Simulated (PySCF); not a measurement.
**NMR shielding calculation, with input and output: CH₁₀GeOSi₂**

System: CH₁₀GeOSi₂.
Method: GIAO PBE0/pcSseg-1 NMR shielding, non-relativistic, gas phase (PySCF 2.14.0).

The geometry comes from this level: GFN2-xTB, NEB image 6 of 0 to 8. It belongs to a series of runs on one base structure; here: NEB image 6 of 0 to 8. Figures and captions count atoms from 1; the log counts them from 0 in places.

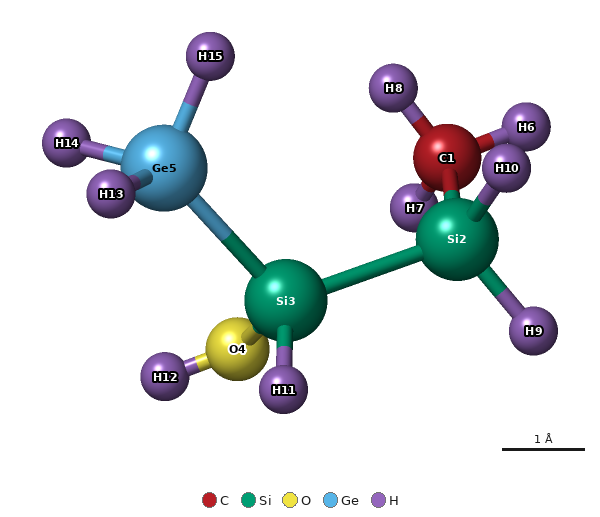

The input geometry (ball-and-stick view, seen at a tilt; atoms are numbered from 1 in the order of the input). Sticks mark near contacts.

Input
```
{"job": {"kind": "nmr", "xc": "PBE0", "basis": "pcSseg-1", "pop": false}, "charge": 0, "multiplicity": 1}
C     -2.296500     0.168700     0.705800
Si    -1.319100     0.483800    -0.894000
Si     0.768100    -0.504200    -0.751200
O      0.413600    -1.991400    -0.176200
Ge     2.325200     0.523200     0.687700
H     -3.279100     0.631300     0.680300
H     -2.429500    -0.897500     0.873000
H     -1.766700     0.573000     1.564200
H     -2.075800    -0.031700    -2.043900
H     -1.228700     1.941700    -1.082100
H      1.490200    -0.681800    -2.025900
H      1.087500    -2.628600     0.047700
H      3.674600     0.828900     0.094800
H      2.699200    -0.261200     1.922700
H      1.932600     1.853600     1.266600
```

The first line tells a small driver script what to run in PySCF; the rest is the geometry in Å.

Machine: 1 CPU thread, shared host.

Run as:
```bash
OMP_NUM_THREADS=1 python <driver script> task.json out
```

Log
```
coarse grid: 55320 points
cycle   1  E = -2774.3336294979  dE = -4.705e-01  |g| = 1.109e+00  |ddm| = 3.476e+00
cycle   2  E = -2774.1356352713  dE =  1.980e-01  |g| = 1.453e+00  |ddm| = 2.053e+00
cycle   3  E = -2774.4642510117  dE = -3.286e-01  |g| = 2.302e-01  |ddm| = 1.671e+00
cycle   4  E = -2774.4734119191  dE = -9.161e-03  |g| = 6.275e-02  |ddm| = 2.354e-01
cycle   5  E = -2774.4738441318  dE = -4.322e-04  |g| = 1.021e-02  |ddm| = 4.765e-02
cycle   6  E = -2774.4738663185  dE = -2.219e-05  |g| = 1.774e-03  |ddm| = 1.360e-02
cycle   7  E = -2774.4738672472  dE = -9.287e-07  |g| = 6.009e-04  |ddm| = 2.753e-03
final grid: 113032 points
cycle   8  E = -2774.4738840920  dE = -6.458e-08  |g| = 6.496e-04  |ddm| = 2.111e-03
cycle   9  E = -2774.4738840548  dE =  3.721e-08  |g| = 7.906e-04  |ddm| = 1.206e-03
cycle  10  E = -2774.4738841791  dE = -1.244e-07  |g| = 5.274e-05  |ddm| = 6.523e-04
cycle  11  E = -2774.4738841797  dE = -5.639e-10  |g| = 1.447e-05  |ddm| = 5.647e-05
```

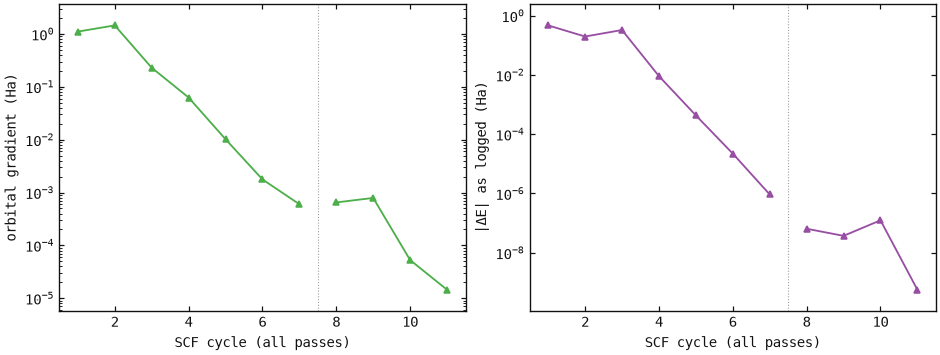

Convergence of the self-consistent field: orbital gradient and size of the energy change against the SCF cycle. The dotted line marks the change from a coarse to the final integration grid. The first 7 cycles use a coarse grid, the final grid takes over at cycle 8, and the field converges after 11 cycles in all.

```
converged SCF energy = -2774.4738841797

GIAO shielding tensors (ppm)
atom      isotropic    diamagn.    paramagn.     s11        s22        s33       span
  0 C      198.004     253.147     -55.143    191.946    199.017    203.049     11.102
  1 Si     426.135     880.292    -454.157    401.478    414.409    462.518     61.040
  2 Si     362.709     878.354    -515.645    285.397    336.906    465.823    180.426
  3 O      336.345     388.852     -52.507    273.753    351.917    383.366    109.613
  4 Ge    1717.915    2758.451   -1040.536   1665.841   1715.610   1772.293    106.452
  5 H       31.249      28.345       2.905     26.173     27.753     39.823     13.650
  6 H       31.154      30.732       0.422     26.063     29.240     38.158     12.095
  7 H       31.473      32.148      -0.674     26.199     29.982     38.239     12.040
  8 H       27.575      29.011      -1.436     23.917     25.419     33.389      9.471
  9 H       27.903      29.648      -1.746     24.939     25.868     32.900      7.961
 10 H       25.461      28.282      -2.822     22.340     24.358     29.684      7.344
 11 H       31.444      31.148       0.295     22.489     26.614     45.228     22.738
 12 H       28.513      29.559      -1.046     22.008     22.708     40.823     18.814
 13 H       28.554      30.164      -1.610     22.364     23.119     40.178     17.815
 14 H       28.601      30.409      -1.808     21.695     24.004     40.104     18.410
```

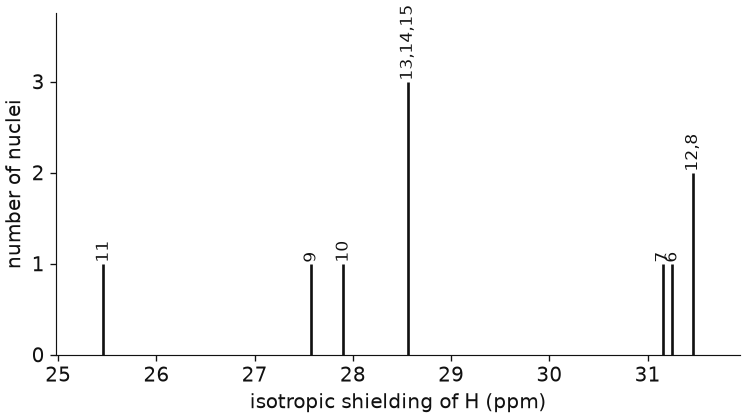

Isotropic shieldings of the hydrogen nuclei in this fixed geometry, labelled by atom number; shielding grows to the right, so chemical shift grows to the left. The least shielded is H11 (25.5 ppm), the most shielded H8 (31.5 ppm).

Key numbers

- outcome: converged
- total energy: −2774.473884 hartree
- HOMO: −7.78 eV
- LUMO: −0.74 eV
- dipole moment: 0.89 D
- isotropic shielding, C: 198.0 ppm
- isotropic shielding, Si: 362.7 to 426.1 ppm
- isotropic shielding, O: 336.3 ppm
- isotropic shielding, Ge: 1717.9 ppm
- isotropic shielding, H: 25.5 to 31.5 ppm
- wall time: 33 s
- peak memory: 0.8 GiB

Spin–orbit coupling is left out, which matters for the heavy atoms.

Hardware: one thread of Intel Xeon Platinum 8488C. The machine was shared with other jobs.
